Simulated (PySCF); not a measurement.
**C$_{5}$H$_{12}$OSi$_{2}$: density, localisation and related maps**

```xyz
20

C     1.8035   -1.3711    0.0866
C     1.4358    0.0860   -0.1721
C    -0.0698    0.3585   -0.0764
Si   -0.3898    2.2433   -0.1885
C    -0.6323   -0.0861    1.2427
C    -1.7002   -0.8638    1.1784
O    -2.1610   -1.2195   -0.0616
Si   -1.2143   -0.6202   -1.2696
H     1.3407   -2.0249   -0.6485
H     2.8827   -1.5035    0.0334
H     1.4654   -1.6771    1.0744
H     1.7896    0.3788   -1.1640
H     1.9625    0.7077    0.5593
H     0.0822    2.7302   -1.4874
H     0.3589    2.9140    0.8791
H    -1.8154    2.5216   -0.0234
H    -0.1913    0.2327    2.1719
H    -2.2756   -1.2675    1.9957
H    -0.6224   -1.7359   -2.0038
H    -2.0541    0.2075   -2.1292
```

Geometry: GFN2-xTB.

Method: PySCF, PBE0/pcSseg-1, SCF density, gas phase, non-relativistic.

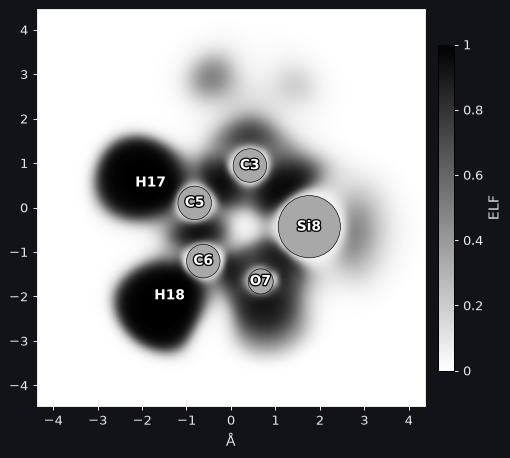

Figure 1. ELF on the plane of atoms C5, C6 and H18. Grey discs cover the atomic cores.

What does the map show?

Answer. The plane passes through C, O, Si and H nuclei. C–C (1.32 Å): the ELF peaks at about 0.95 between the atoms (a short, multiple covalent bond). C–O (1.37 Å): the ELF peaks at about 0.90 between the atoms; a polar covalent bond. Si–O (1.65 Å): the ELF peaks at about 0.90 between the atoms; a polar covalent bond. C–Si (1.92 Å): the ELF peaks at about 0.95 between the atoms, as expected for a shared electron pair. C–H (1.08 Å): the ELF climbs to about 1 towards the hydrogen, as it does in any bond to H; a covalent bond by its length. The ELF also peaks beside O7, away from the bonds: lone-pair regions.

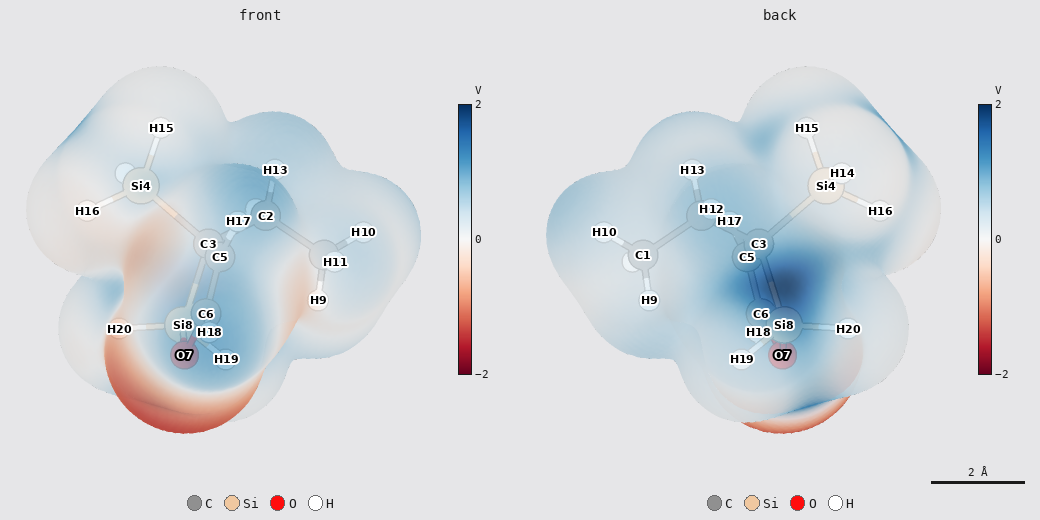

Figure 2. The electrostatic potential painted on the density surface at 0.002 e/bohr³, seen from the front and from behind; the colour scale runs from red (negative) to blue (positive).

Describe the electrostatic potential map.

Answer. The most negative region (about −1.3 V, or −30 kcal/mol for a unit charge) lies over O7, the most positive (about +1.7 V, or +39 kcal/mol for a unit charge) over Si8. O7 is a likely acceptor of a hydrogen bond.

Time and hardware: the PBE0/pcSseg-1 NMR shielding run behind this (20 atoms in its input) needed 93 s of wall time on one thread of Arm Neoverse N1, with a peak memory of 1 GiB. The host was shared with other jobs.
